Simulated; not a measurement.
Al₂P₃: single-point calculation

System: Al₂P₃ (Pn-3m, 10 atoms in the cell).
Method: DFT PBE, scalar-relativistic, plane waves, PAW, no spin polarisation.

The structure was made by swapping elements on the sites of another compound; it need not be a known phase. It belongs to a series of runs on one base structure; here: Mg3P2 type (Pn-3m, No. 224). Figures and captions count atoms from 1; the log counts them from 0 in places.

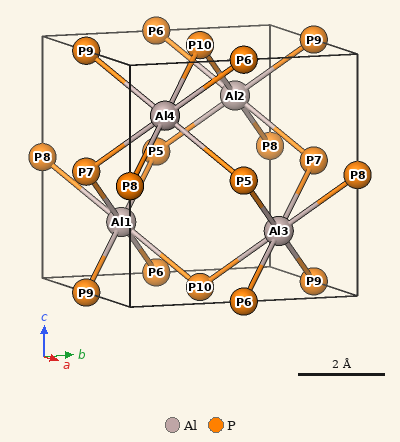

**Figure 1.** The structure as given in the input (ball-and-stick view of the cell of the calculation, seen slightly off an axis; atoms are numbered from 1 in the order of the input). Near neighbours in the crystal (not all of them lie inside the picture): Al has 6 P at 2.48 Å; P has 4 Al at 2.48 Å.

### Input
```yaml
crystal:
  lattice:
    - [5.724698287, 0.0, 0.0]
    - [0.0, 5.724698287, 0.0]
    - [0.0, 0.0, 5.724698287]
  atoms:
    - { symbol: Al, position: [0.25, 0.25, 0.25] }
    - { symbol: Al, position: [0.25, 0.75, 0.75] }
    - { symbol: Al, position: [0.75, 0.75, 0.25] }
    - { symbol: Al, position: [0.75, 0.25, 0.75] }
    - { symbol: P, position: [0.0, 0.5, 0.5] }
    - { symbol: P, position: [0.0, 0.5, 0.0] }
    - { symbol: P, position: [0.5, 0.0, 0.5] }
    - { symbol: P, position: [0.0, 0.0, 0.5] }
    - { symbol: P, position: [0.5, 0.0, 0.0] }
    - { symbol: P, position: [0.5, 0.5, 0.0] }
basis:
  ecutwfc: 420
kpoints:
  mp_grid: { grid: [4, 4, 4] }
hamiltonian:
  xc: pbe
scf:
  occupations: { method: gaussian, width: 0.1 }
  lower_state_search: "off"
output:
  forces: true
  stress: true
  eigenvalues: true
```

Run on 1 thread of Intel Xeon @ 2.50GHz (Skylake/Cascade Lake), 192 GiB of memory available, shared host.

Launched with:
```bash
dft run input.yaml --threads 1 --pin off --max-ram 2560MiB --backend cpu --events-out ev --progress --plain --runs-dir out
```

### The program's output
```
Engine: dft, x86_64-unknown-linux-gnu
Pseudopotentials: kind: paw
Pseudopotential: Al, paw, valence charge 3, recommended cutoff 420 eV (normal), Al.paw
Pseudopotential: P, paw, valence charge 5, recommended cutoff 420 eV (normal), P.paw
Functional definition: PBE
  parameter kappa = 0.804
  parameter beta = 0.06672455060314922
  exchange = pbe_x(kappa = kappa, mu = beta*pi^2/3)
  correlation = pbe_c(beta = beta)
Crystal: 10 atoms, lattice volume = 187.611 Å³
Basis set: ecut = 420 eV, 3743 PW (Γ), exchange–correlation on 80×80×80 points (8 copies of the dense FFT grid, shifted against one another)
Bands: 31, of which v1, the nominal top of the filled ones, is band 21 counted from 1 (20 counted from 0)
Symmetry: 48 space group operations
Space group: Pn-3m (ITA 224), of the structure as read, at distance tolerance 5.7e-5 Å
k-points: 10 of 64
Non-local potential: Al, projectors of the file, l = 0: 2, l = 1: 2, l = 2: 1
Non-local potential: P, projectors of the file, l = 0: 2, l = 1: 2, l = 2: 2
PAW form: soft (Blöchl's): semilocal exchange-correlation on the pseudo side does not see the compensation charge
PAW one-centre angular grid: Al, 110 points (default); XC on 64 Gauss nodes
PAW one-centre angular grid: P, 110 points (default); XC on 64 Gauss nodes
Initial density: superposition of atomic densities (neutral atoms: chi_scale 0, normalization atom), corrected by the library's trained network
Initial wavefunctions: pseudopotential atomic-orbital guess
Functional: x = pbe(κ = 0.804, μ = 0.2195149727645171), c = pbe(β = 0.06672455060314922)
SCF iter   1: F=—  HF=-6683.339897 eV  |F-HF|=—  |Δ(HF+E_count)|=         —  Δρ=1.63e-3  dr2=5.65e-3  ethr=1.77e-3  ⟨swp⟩=8.8  Hψ=1806  notcnv=0  defer=2
preconditioner: auto → Kerker (q_TF=auto, 2.126 Å⁻¹)  [metal: Δε(μ)=0.037 eV  Ē_g=7.961 eV  σ=0.100 eV  W_gap=0.21  n_scr=26 (ndim 8)  ℏωp=17.6 eV  f_vac=0.000  D(μ)=12.50/eV (n_scr^D=146)]
SCF iter   2: F=—  HF=-6683.341514 eV  |F-HF|=—  |Δ(HF+E_count)|=   1.62e-3  Δρ=1.02e-3  dr2=2.38e-3  ethr=1.35e-5  ⟨swp⟩=2.0  Hψ=594  notcnv=0  defer=2
SCF iter   3: F=—  HF=-6683.342119 eV  |F-HF|=—  |Δ(HF+E_count)|=   6.06e-4  Δρ=1.58e-4  dr2=6.86e-5  ethr=5.67e-6  ⟨swp⟩=2.0  Hψ=479  notcnv=0  defer=2
SCF iter   4: F=—  HF=-6683.342340 eV  |F-HF|=—  |Δ(HF+E_count)|=   2.20e-4  Δρ=7.01e-5  dr2=1.78e-5  ethr=1.63e-7  ⟨swp⟩=2.2  Hψ=387  notcnv=0  defer=2
SCF iter   5: F=—  HF=-6683.342348 eV  |F-HF|=—  |Δ(HF+E_count)|=   7.95e-6  Δρ=2.06e-5  dr2=1.91e-6  ethr=4.23e-8  ⟨swp⟩=2.3  Hψ=424  notcnv=0  defer=2
SCF iter   6: F=—  HF=-6683.342349 eV  |F-HF|=—  |Δ(HF+E_count)|=   1.30e-6  Δρ=7.11e-6  dr2=1.03e-7  ethr=4.55e-9  ⟨swp⟩=2.1  Hψ=456  notcnv=0  defer=2
SCF iter   7: F=-6683.342349 eV  HF=-6683.342349 eV  |F-HF|=2.54e-10  |Δ(HF+E_count)|=   2.37e-8  Δρ=1.21e-6  dr2=3.45e-9  ethr=2.38e-10  ⟨swp⟩=11.2  Hψ=1538  notcnv=0
SCF 1 converged in 7 iterations: F = -6683.342349 eV  dr2 = 3.45e-9
  greatest PAW one-centre occupation: 0.815 electrons in one spin orbital (limit 2), on the P atom at site 9 (counted from 0), in its partial waves of l = 0
SCF converged after 7 iterations
Free energy (F): -6683.342349 eV
Harris-Foulkes:  -6683.342349 eV  (|F-HF|=2.54e-10)
Internal energy: -6683.279522 eV  (E = F + TS)
E sigma→0 (E₀):  -6683.310935 eV
Entropy (-TS):   -0.062827 eV (-6.283 meV/atom)
Fermi energy:    7.345370 eV
--- Per-component energies (eV) ---
  E_band       = 58.116631
  E_kinetic    = 516.147817
  E_local      = -435.884829  (includes V_loc(G=0)·N_el)
  E_nonlocal   = 244.726242
  E_hartree    = 136.898103
  E_xc         = -528.008128
  E_vxc        = -480.768716  (∫ρ·V_xc dr)
  E_paw        = -5285.499037  (= ΣΔE_a)
  E_vpaw       = -59.900449  (= ΣTr[D̂ρ^β])
  E_aug_tail   = 0.000009  (compensation charges beyond the density's cutoff)
  E_ewald      = -1331.659698
  E_smearing   = -0.062827  (= −TS)
  E_closure    = -0.000000  (closes the sum)
  Σ components = -6683.342349   (vs F -6683.342349, Δ=0.00e0)
--- Forces (eV/Å), atoms counted from 1 ---
  atom   1  Al     0.00000000    -0.00000000     0.00000000
  atom   2  Al     0.00000000    -0.00000000     0.00000000
  atom   3  Al     0.00000000    -0.00000000     0.00000000
  atom   4  Al     0.00000000    -0.00000000     0.00000000
  atom   5  P      0.00000000     0.00000000    -0.00000000
  atom   6  P     -0.00000000     0.00000000    -0.00000000
  atom   7  P      0.00000000     0.00000000     0.00000000
  atom   8  P      0.00000000     0.00000000    -0.00000000
  atom   9  P      0.00000000     0.00000000     0.00000000
  atom  10  P      0.00000000     0.00000000     0.00000000
  max |Σ_I F_I| component: 2.89e-18 eV/Å
--- Stress (GPa, compression-positive) ---
        2.851634       0.000000       0.000000
        0.000000       2.851634       0.000000
        0.000000       0.000000       2.851634
  P = ⅓ Tr σ = 2.8516 GPa (28.516 kbar)
--- Band table (eV; the first three rows and the last of 10) ---
  k-point 0: bands = ["-6.6641", "-4.6290", "-4.6290", "-1.8672", "-1.8672", "-1.2968", "-0.5091", "-0.5091", "-0.5091", "1.4156", "1.4156", "1.4156", "3.7804", "3.7804", "3.7804", "5.1654", "5.1654", "5.1654", "7.2907", "7.2907", "7.2907", "7.3741", "8.1316", "8.1357", "8.1357", "8.1357", "9.7562", "9.7562", "9.7562", "10.7415", "10.7415"]
  k-point 1: bands = ["-6.4465", "-5.0453", "-4.3859", "-2.6168", "-1.8844", "-1.7802", "-0.3828", "-0.3828", "0.8201", "1.2916", "1.2916", "2.6361", "3.4513", "3.5378", "3.5378", "4.7658", "4.7658", "4.8288", "6.7590", "7.4383", "7.9018", "8.0468", "8.0468", "8.2479", "8.9118", "8.9118", "9.1515", "9.5111", "9.6348", "9.6348", "11.1928"]
  k-point 2: bands = ["-5.8381", "-5.8381", "-3.6773", "-3.6773", "-1.9139", "-1.9139", "-0.2202", "-0.2202", "1.1004", "1.1004", "2.6013", "2.6013", "3.4898", "3.4898", "4.3143", "4.3143", "4.9758", "4.9758", "5.0777", "5.0777", "8.1142", "8.1142", "9.1756", "9.1756", "9.2021", "9.2021", "10.0649", "10.0649", "10.3536", "10.3536", "10.9608"]
  k-point 9: bands = ["-4.5340", "-4.5340", "-4.5340", "-4.1952", "-4.1952", "-4.1952", "-0.1260", "1.6800", "3.7975", "3.7975", "3.7975", "4.1206", "4.1206", "4.1206", "4.4262", "4.4262", "4.7041", "4.7041", "4.7041", "5.4099", "5.4099", "5.4099", "5.5220", "5.5220", "9.2857", "9.2857", "9.2857", "9.7224", "9.7224", "9.7224", "11.8969"]
```

### Results in brief

```csv
quantity,value
outcome,converged
space group (tolerance 0.01 Å),Pn-3m (224)
electrons treated,42
free energy,−6683.3423 eV
Fermi energy,7.345 eV
gap on the k-point mesh,none (metallic)
pressure,2.85 GPa
largest force (length of the vector),under 0.001 eV/Å
wall time,5.3 s
peak memory,0.44 GiB
```
